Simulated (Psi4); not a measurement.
**OMP2/def2-SVP (density fitting for correlation) run of CBrF3 (bromofluoroform)**

Aim: the energy change on altering one bond length of CBrF3 (bromofluoroform) at OMP2/def2-SVP (density fitting for correlation), from 2 runs. 

The calculation is run with Psi4 1.11.

## Step 1: The structure to begin with

The species is CBrF3 (5 atoms), meant as a singlet with charge 0. SMILES: `FC(F)(F)Br`. The coordinates come from a PBE0-D4/def2-TZVP relaxation.

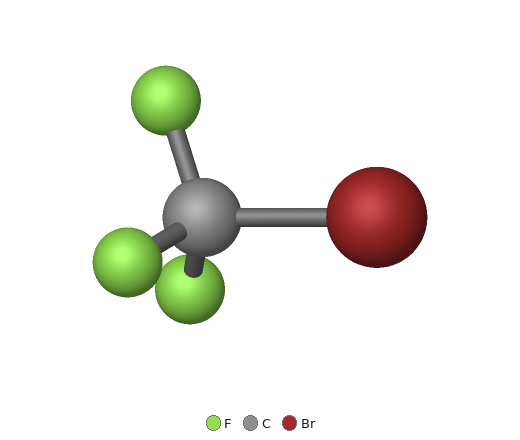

Viewed from a chosen angle; fluorine green, carbon grey, bromine red.

## Step 2: A single-point energy at OMP2/def2-SVP (density fitting for correlation)

cbrf3.inp reads:

```
memory 2200 mb

molecule m {
  0 1
  F
  C 1 1.320815
  F 2 1.320811 1 108.8075
  F 2 1.320807 3 108.80662 1 118.40915
  Br 2 1.930939 4 110.12658 3 -120.79546
  symmetry c1
}

set {
  puream true
  e_convergence 1e-09
  d_convergence 1e-08
  scf_type pk
  num_frozen_docc 13
}

e_tot, wfn = energy('omp2/def2-SVP', return_wfn=True)
print_variables()
```

The run is started by

```sh
$ psi4 -i cbrf3.inp -o cbrf3.out -n 1
```

cbrf3.out:

```text
[...]
  Running in c1 symmetry.
[...]
  Nuclear repulsion =  368.321292142667971
[...]
  Multiplicity = 1
[...]
  Nalpha       = 34
  Nbeta        = 34
[...]
    Number of basis functions: 88
[...]
   @RHF iter   1: -2907.66292322794834   -1.72181e+00   1.37469e-02 DIIS/ADIIS
[...]
   @RHF iter  11: -2908.00501275363740   -4.54747e-12   4.14845e-09 DIIS
[...]
    Orbital Energies [Eh]
    ---------------------
    Doubly Occupied:
       1A   -490.013023     2A    -65.182163     3A    -58.554219
       4A    -58.552363     5A    -58.552363     6A    -26.366152
       7A    -26.366131     8A    -26.366131     9A    -11.579135
      10A     -9.874375    11A     -7.491766    12A     -7.481397
      13A     -7.481397    14A     -3.234541    15A     -3.229793
      16A     -3.229793    17A     -3.218540    18A     -3.218540
      19A     -1.755208    20A     -1.651027    21A     -1.651026
      22A     -1.097189    23A     -0.965764    24A     -0.867198
      25A     -0.867197    26A     -0.821423    27A     -0.744497
      28A     -0.744496    29A     -0.700206    30A     -0.700205
      31A     -0.681239    32A     -0.557714    33A     -0.457535
      34A     -0.457534
[...]
  @RHF Final Energy: -2908.00501275363740
   => Energetics <=
    Nuclear Repulsion Energy =            368.3212921426679713
    One-Electron Energy =               -4783.2300489826648118
    Two-Electron Energy =                1506.9037440863594384
    Total Energy =                      -2908.0050127536378568
[...]
 Multipole Moments:
 ------------------------------------------------------------------------------------
     Multipole            Electronic (a.u.)      Nuclear  (a.u.)        Total (a.u.)
 ------------------------------------------------------------------------------------
 L = 1.  Multiply by 2.5417464519 to convert [e a0] to [Debye]
 Dipole X            :          4.5511338           -4.3224700            0.2286637
 Dipole Y            :          2.7126404           -2.5763501            0.1362902
 Dipole Z            :          1.9417580           -1.8441967            0.0975613
 Magnitude           :                                                    0.2835143
[...]
	Warning: cc_lambda option is changed to TRUE
	For this residual convergence, default PCG convergence is:     1.00e-07
[...]
	DF-MP2 Total Energy (a.u.)         : -2908.91644253672894
[...]
	DF-MP2 Total Energy (a.u.)         : -2908.92739050937962
[...]
	DF-OMP2 Total Energy (a.u.)        : -2908.92739050938462
[...]
```

Wall time 33 s (1 thread of Intel Xeon 6975P-C (Granite Rapids), shared host); peak memory 0.33 GiB.

## Step 3: The distorted shape, same level

cbrf3_ase.py reads:

```python
import numpy as np
from ase.calculators.psi4 import Psi4
from ase import Atoms

mol = Atoms(['F', 'C', 'F', 'F', 'Br'], positions=[
    [0.260412, 0.367511, 1.456474],
    [0.264212, 0.220121, 0.143914],
    [-0.703820, -1.138350, -0.263400],
    [1.502892, -0.004509, -0.255766],
    [-0.430048, 1.809321, -0.705186],
])
calc = Psi4(atoms=mol, method='omp2', basis='def2-SVP', memory='2200MB', num_threads=1, charge=0, multiplicity=1, label='calc')
calc.psi4.set_options({'puream': True, 'e_convergence': 1e-09, 'd_convergence': 1e-08, 'scf_type': 'pk', 'num_frozen_docc': 13})
mol.calc = calc

print(f'energy: {mol.get_potential_energy():.6f} eV')
```

The run is started by

```sh
$ python cbrf3_ase.py
```

calc.dat:

```text
[...]
  Running in c1 symmetry.
[...]
  Nuclear repulsion =  351.662603009388931
[...]
  Multiplicity = 1
[...]
  Nalpha       = 34
  Nbeta        = 34
[...]
    Number of basis functions: 88
[...]
   @RHF iter   1: -2907.52708591926648   -2.13251e+00   1.41022e-02 DIIS/ADIIS
[...]
   @RHF iter  13: -2907.92455397611047   -4.09273e-12   4.84770e-09 DIIS
[...]
    Orbital Energies [Eh]
    ---------------------
    Doubly Occupied:
       1A   -490.038234     2A    -65.206941     3A    -58.579139
       4A    -58.577056     5A    -58.577024     6A    -26.396584
       7A    -26.396566     8A    -26.292489     9A    -11.606591
      10A     -9.898850    11A     -7.516681    12A     -7.505440
      13A     -7.505317    14A     -3.259716    15A     -3.254649
      16A     -3.254480    17A     -3.242131    18A     -3.242130
      19A     -1.746394    20A     -1.672064    21A     -1.506167
      22A     -1.113960    23A     -0.966228    24A     -0.860742
      25A     -0.827454    26A     -0.821288    27A     -0.746085
      28A     -0.716621    29A     -0.667227    30A     -0.627191
      31A     -0.624328    32A     -0.565063    33A     -0.476005
      34A     -0.474338
[...]
  @RHF Final Energy: -2907.92455397611047
   => Energetics <=
    Nuclear Repulsion Energy =            351.6626030093889312
    One-Electron Energy =               -4749.6519644310237709
    Two-Electron Energy =                1490.0648074455239112
    Total Energy =                      -2907.9245539761104737
[...]
 Multipole Moments:
 ------------------------------------------------------------------------------------
     Multipole            Electronic (a.u.)      Nuclear  (a.u.)        Total (a.u.)
 ------------------------------------------------------------------------------------
 L = 1.  Multiply by 2.5417464519 to convert [e a0] to [Debye]
 Dipole X            :         -1.5860672            1.8146693            0.2286021
 Dipole Y            :          5.5038750           -4.5683673            0.9355077
 Dipole Z            :         -2.3468148            2.3094392           -0.0373756
 Magnitude           :                                                    0.9637586
[...]
	Warning: cc_lambda option is changed to TRUE
	For this residual convergence, default PCG convergence is:     1.00e-07
[...]
	DF-MP2 Total Energy (a.u.)         : -2908.85785992374895
[...]
	DF-MP2 Total Energy (a.u.)         : -2908.87288271429998
[...]
	DF-OMP2 Total Energy (a.u.)        : -2908.87288271427997
[...]
```

On the terminal:

```text
energy: -79154.462907 eV
```

Wall time 35 s (1 thread of Intel Xeon 6975P-C (Granite Rapids), shared host); peak memory 0.35 GiB.

## Step 4: What came out

At OMP2/def2-SVP (density fitting for correlation), 13 core orbitals frozen:

```
                                                         quantity           value
                                        first shape: total energy  -2908.92739 Eh
                 first shape: HOMO energy (Hartree–Fock orbitals)       -12.45 eV
                 first shape: LUMO energy (Hartree–Fock orbitals)         3.58 eV
               first shape: HOMO–LUMO gap (Hartree–Fock orbitals)        16.03 eV
        first shape: correlation energy (13 core orbitals frozen)      -922.4 mEh
                                    distorted shape: total energy  -2908.87288 Eh
             distorted shape: HOMO energy (Hartree–Fock orbitals)       -12.91 eV
             distorted shape: LUMO energy (Hartree–Fock orbitals)         2.15 eV
           distorted shape: HOMO–LUMO gap (Hartree–Fock orbitals)        15.06 eV
    distorted shape: correlation energy (13 core orbitals frozen)      -948.3 mEh
energy change with the C2–F3 bond stretched from 1.321 to 1.717 Å        1.483 eV
```

In words: With the C2–F3 bond stretched from 1.321 to 1.717 Å the energy rises by 1.48 eV (143 kJ/mol). The first shape isn't relaxed at this level, so the change isn't measured from a minimum.
